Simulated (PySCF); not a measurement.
NMR shielding calculation of C2H10Ge2

The run: NMR shielding calculation of C2H10Ge2. Method and program: GIAO PBE0/pcSseg-1 NMR shielding, non-relativistic, gas phase (PySCF 2.14.0).

The geometry comes from this level: GFN2-xTB. Figures and captions count atoms from 1; the log counts them from 0 in places.

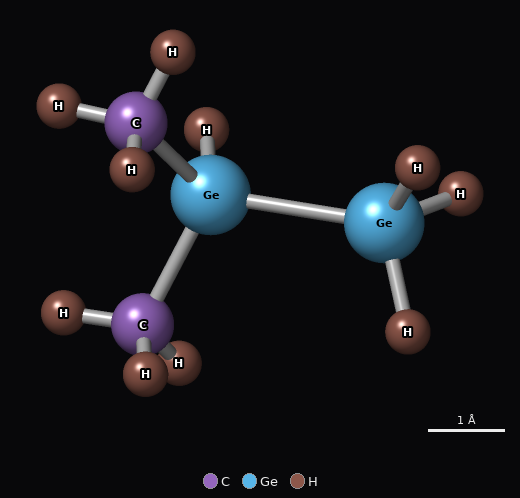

Fig. 1: The structure (ball-and-stick view, seen at a tilt). Sticks mark near contacts. Bond lengths as drawn: C–Ge 1.98 Å, C–H 1.09 Å, Ge–Ge 2.40 Å and Ge–H 1.50 to 1.52 Å.

## Input file
```
{"job": {"kind": "nmr", "xc": "PBE0", "basis": "pcSseg-1"}, "charge": 0, "multiplicity": 1}
C     -1.384918    -1.376017     0.005371
Ge    -0.196662     0.110522    -0.533925
C     -0.757261     1.776635     0.374530
Ge     2.095207    -0.425438    -0.064314
H     -1.141123    -2.288261    -0.532866
H     -2.426289    -1.134592    -0.189135
H     -1.275675    -1.572830     1.069447
H     -0.364207     0.321232    -2.031436
H     -1.772516     2.046231     0.097017
H     -0.103864     2.605533     0.115821
H     -0.724219     1.645434     1.453490
H      2.938781    -0.758609    -1.258612
H      2.255586    -1.614991     0.839346
H      2.856482     0.664677     0.633099
```

The first line tells a small driver script what to run in PySCF; the rest is the geometry in Å.

Machine: 1 CPU thread, shared host.

Run as:
```bash
OMP_NUM_THREADS=1 python <driver script> task.json out
```

## The program's output
```
coarse grid: 49912 points
cycle   1  E = -4235.0583672838  dE = -1.357e+00  |g| = 1.216e+00  |ddm| = 3.355e+00
cycle   2  E = -4235.0094612152  dE =  4.891e-02  |g| = 1.222e+00  |ddm| = 1.134e+00
cycle   3  E = -4235.1628912532  dE = -1.534e-01  |g| = 1.179e-01  |ddm| = 7.555e-01
cycle   4  E = -4235.1653525029  dE = -2.461e-03  |g| = 2.648e-02  |ddm| = 1.216e-01
cycle   5  E = -4235.1655473134  dE = -1.948e-04  |g| = 4.299e-03  |ddm| = 2.686e-02
cycle   6  E = -4235.1655506036  dE = -3.290e-06  |g| = 1.161e-03  |ddm| = 4.903e-03
final grid: 102216 points
cycle   7  E = -4235.1655294447  dE = -7.062e-08  |g| = 1.279e-03  |ddm| = 2.770e-03
cycle   8  E = -4235.1655294135  dE =  3.125e-08  |g| = 1.564e-03  |ddm| = 2.616e-03
cycle   9  E = -4235.1655297953  dE = -3.818e-07  |g| = 1.166e-04  |ddm| = 1.208e-03
cycle  10  E = -4235.1655297986  dE = -3.369e-09  |g| = 5.785e-06  |ddm| = 1.279e-04
cycle  11  E = -4235.1655297986  dE = -9.095e-13  |g| = 1.543e-06  |ddm| = 5.915e-06
```

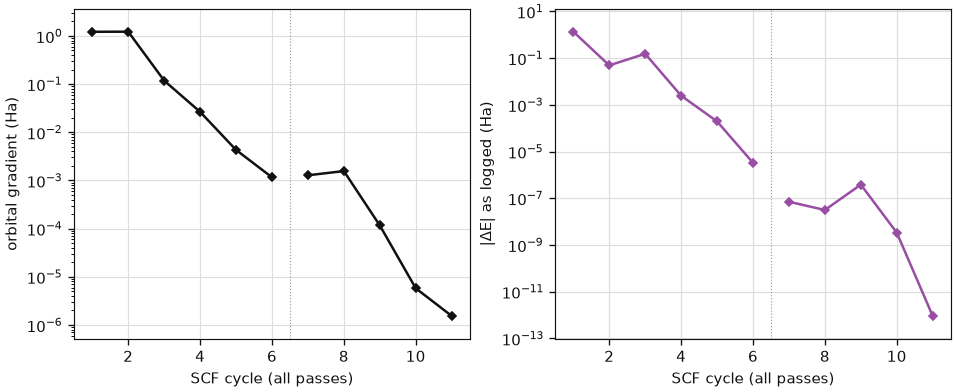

Fig. 2: Convergence of the self-consistent field: orbital gradient and size of the energy change against the SCF cycle. The dotted line marks the change from a coarse to the final integration grid. The first 6 cycles use a coarse grid, the final grid takes over at cycle 7, and the field converges after 11 cycles in all.

```
converged SCF energy = -4235.1655297986

GIAO shielding tensors (ppm)
atom      isotropic    diamagn.    paramagn.     s11        s22        s33       span
  0 C      188.500     251.092     -62.592    182.948    188.079    194.474     11.526
  1 Ge    1475.855    2756.342   -1280.487   1390.609   1480.244   1556.713    166.103
  2 C      188.611     251.078     -62.467    181.327    189.941    194.565     13.238
  3 Ge    1686.587    2755.090   -1068.503   1648.212   1663.757   1747.792     99.580
  4 H       31.296      30.156       1.140     25.709     28.460     39.718     14.009
  5 H       31.262      30.056       1.206     25.601     28.063     40.121     14.519
  6 H       31.353      31.135       0.219     26.305     28.914     38.841     12.536
  7 H       27.386      30.082      -2.696     21.137     21.864     39.158     18.021
  8 H       31.249      29.999       1.250     25.626     27.984     40.137     14.511
  9 H       31.315      30.200       1.115     25.572     28.635     39.739     14.167
 10 H       31.355      31.114       0.241     26.388     28.818     38.857     12.469
 11 H       28.509      28.952      -0.443     21.550     22.619     41.358     19.809
 12 H       28.661      29.247      -0.586     21.534     23.624     40.824     19.290
 13 H       28.642      29.178      -0.535     21.453     23.485     40.989     19.536
```

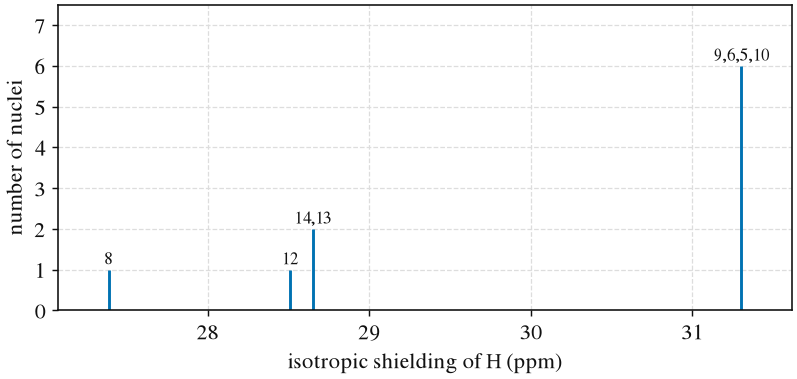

Fig. 3: Isotropic shieldings of the hydrogen nuclei in this fixed geometry, labelled by atom number; shielding grows to the right, so chemical shift grows to the left. The least shielded is H8 (27.4 ppm), the most shielded H11 (31.4 ppm).

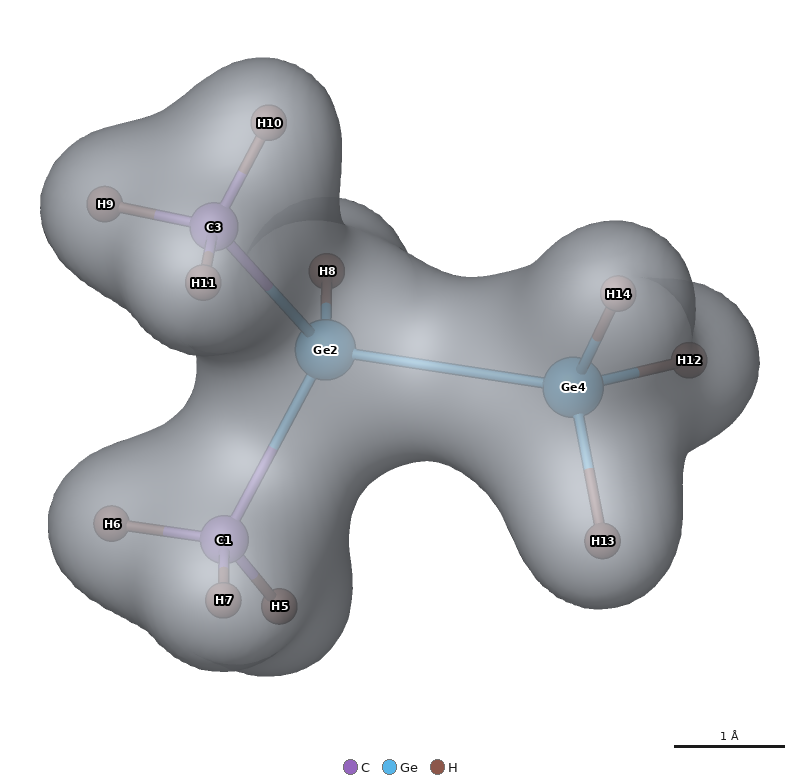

Fig. 4: Isosurface of the electron density at 0.2 e/Å³ (grey), seen at a tilt. At this value the surface is in one piece. On the grid the lowest density along these lines, outside the cores, is 0.83 e/Å³ (C–Ge, 1.98 Å), 0.58 e/Å³ (Ge–Ge, 2.40 Å), 1.9 e/Å³ (C–H, 1.09 Å) and 0.94 e/Å³ (Ge–H, 1.50 Å).

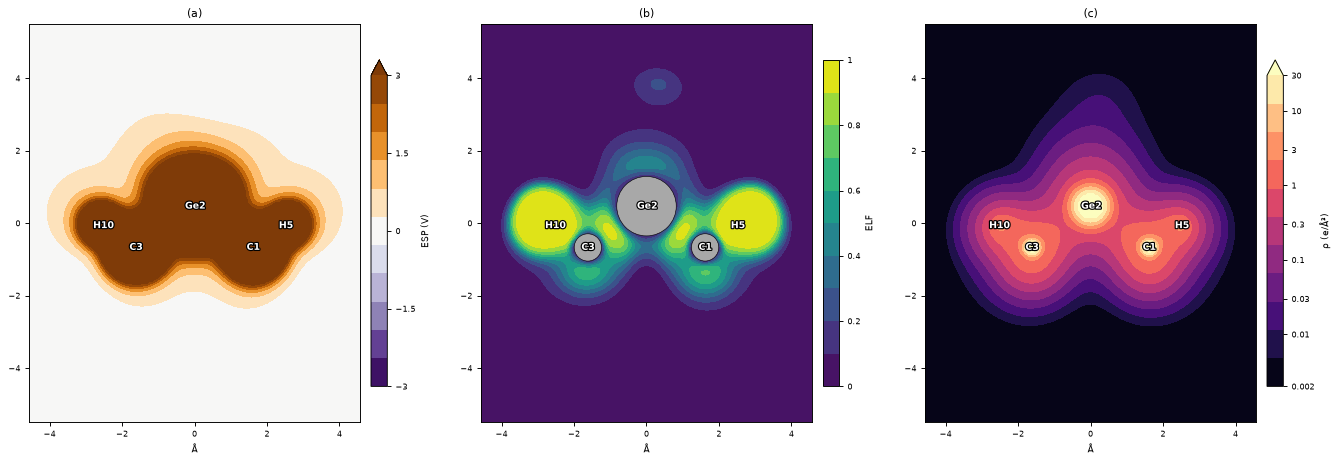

Fig. 5: (a) molecular electrostatic potential; (b) ELF; (c) total electron density on the plane of atoms Ge2, C3 and H10. Grey discs, where drawn, cover atomic cores. The potential has no marked negative region in this plane.

## Key numbers

```csv
quantity,value
outcome,converged
total energy,−4235.165530 hartree
HOMO,−8.01 eV
LUMO,0.56 eV
dipole moment,1.07 D
"isotropic shielding, C",188.5 to 188.6 ppm
"isotropic shielding, Ge",1475.9 to 1686.6 ppm
"isotropic shielding, H",27.4 to 31.4 ppm
wall time,22 s
peak memory,0.86 GiB
```

Spin–orbit coupling is left out, which matters for the heavy atoms.

Hardware: one thread of Arm Neoverse V2. The machine was shared with other jobs.
